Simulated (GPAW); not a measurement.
# Eigenchannels: Al chain with two N atoms in line

The transmission of an Al chain with two N atoms in line is taken apart here into eigenchannels, independent ways through the junction (PBE in GPAW, DZP basis). They are numbered by size at each energy, so that one number can stand for different waves at different energies. Both spins are treated alike.

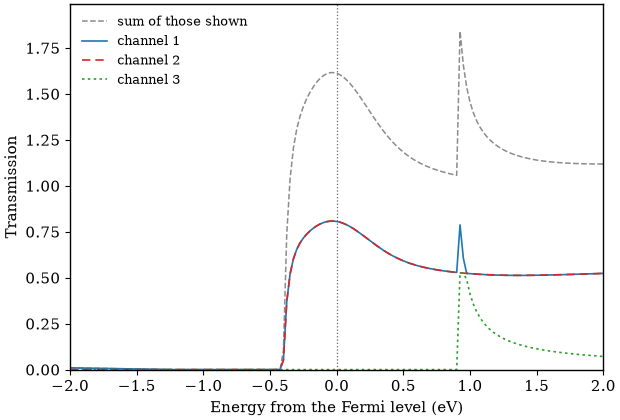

At the Fermi level channel 1, channel 2 and channel 3 pass 0.81, 0.81 and 0.00 of an electron wave for each spin. In this window channel 2 passes more than a tenth only from −0.38 eV on. The leads are straight, evenly spaced chains, which a free chain of such atoms needn't be.

Values given without a source come from calculations.

The run (GPAW, transmission, PBE, LCAO, Al7N, 16 atoms, k-mesh 1×1×2, basis dzp, transverse mesh 1×1) took 100 s on 1 thread of Arm Neoverse V1, shared host.
